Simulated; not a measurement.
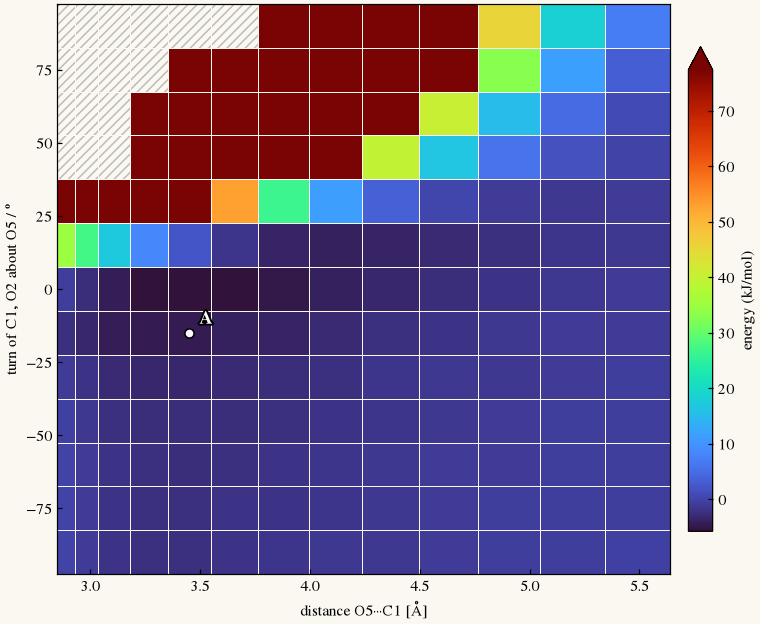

The pair CO···CH₃NO. 
- The turn is about an axis along (−0.74, 0.67, −0.06) in the frame of the relaxed pair, normal to the line between the partners.
- Coordinates scanned: (1) distance O5···C1; (2) turn of C1, O2 about O5.
- Grid: 13 × 13 points. At 16 points there is no value (left out of the scan, as a rule where atoms come close).
- Points are written as (first, second).
- All energies are given in kJ/mol relative to the two partners far apart, frozen as in the relaxed pair, each in its own basis (no counterpoise correction).
- Energies and slopes of some neighbouring points disagree (a jump in structure or state, or too coarse a mesh).
- These are results of an electronic-structure code, RHF/def2-SVPD, not measurements.

The picture shows one coloured cell a grid point, one colour for all values above the top of the scale, hatched blanks where no value was computed, the point A.

**Which way does the force act at A, and how strong is it?**

A, at (3.448 Å, −15°), is not a stationary point. The computed force is 1.5 kJ/mol for each Å towards smaller values of distance O5···C1 and 0.093 kJ/mol for each degree towards larger values of turn of C1, O2 about O5.

The run behind this (8 atoms in its input) took 8.7 min of wall time on one thread of Arm Neoverse V1. Command: `dft run input.yaml --threads 1 --pin off --max-ram 2560MiB --backend cpu --events-out ev --progress --plain --runs-dir out`. The host was shared, so the time is rough. The program was a development build.
